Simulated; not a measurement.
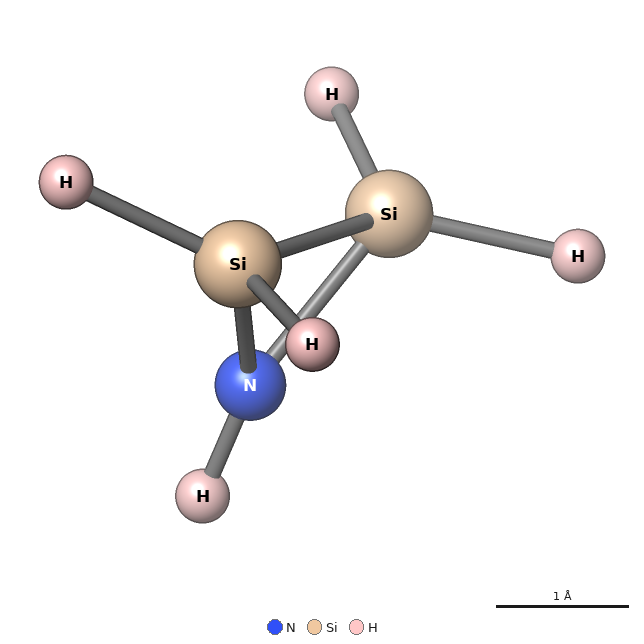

Atoms fade into the background with distance from the viewer. Computed geometry: PBE0-D4/def2-TZVP optimisation. No frequency run is at hand to confirm it as a minimum. Masses are those of the most abundant isotopes; constants are for the rigid equilibrium geometry.

Classify the rotor and give the rotational constants (MHz).

Answer. An asymmetric top (C2v): A = 16527, B = 5557, C = 4608 MHz. Ray's parameter κ is −0.84, nearer the prolate limit.

Cost: the PBE0-D4/def2-TZVP relaxation behind this (8 atoms in its input) needed 14 s on 2 threads of Arm Neoverse V1. The host was shared, so the time is rough. The program was a development build.
